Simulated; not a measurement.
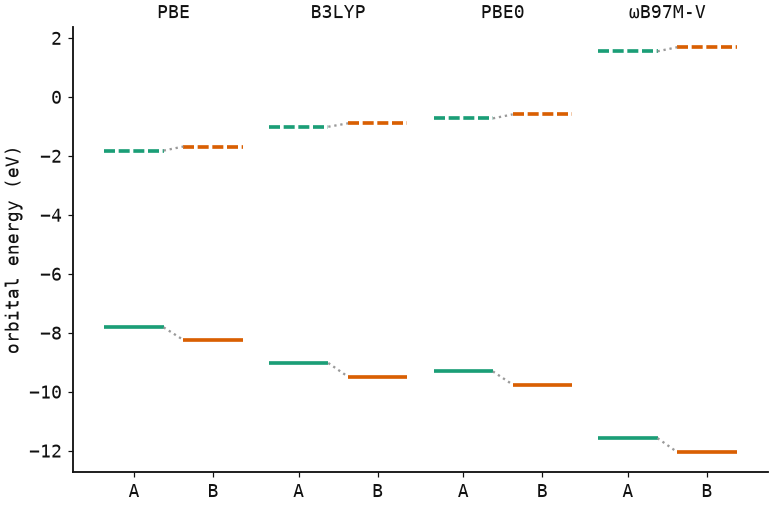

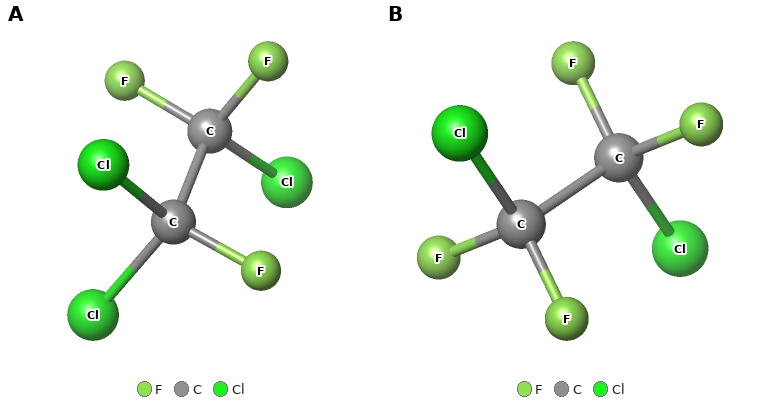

One change: A, C₂Cl₃F₃ (SMILES FC(F)(Cl)C(F)(Cl)Cl), becomes B, C₂Cl₂F₄ (SMILES FC(F)(Cl)C(F)(F)Cl). Cl on C is replaced by F. HOMO (solid) and LUMO (dashed) computed in def2-TZVPP at PBE0-D4/def2-TZVP geometries, both minima by their frequencies, gas phase. Empty levels above zero depend strongly on the basis.

What does the change do to HOMO and LUMO?

Answer. PBE: the HOMO falls by 0.43 eV, the LUMO rises by 0.14 eV, and the separation goes from 6.00 to 6.56 eV. B3LYP: the HOMO falls by 0.47 eV, the LUMO rises by 0.12 eV, and the separation goes from 8.01 to 8.60 eV. PBE0: the HOMO falls by 0.45 eV, the LUMO rises by 0.14 eV, and the separation goes from 8.58 to 9.17 eV. ωB97M-V: the HOMO falls by 0.47 eV, the LUMO rises by 0.14 eV, and the separation goes from 13.12 to 13.74 eV.

Do the functionals agree on the effect?

Answer. They agree on the direction for both levels; the HOMO shift lies between −0.47 and −0.43 eV and the LUMO shift between 0.12 and 0.14 eV, while the separations themselves differ by up to 7.2 eV between functionals.

Caveats: one conformer of each flexible molecule.
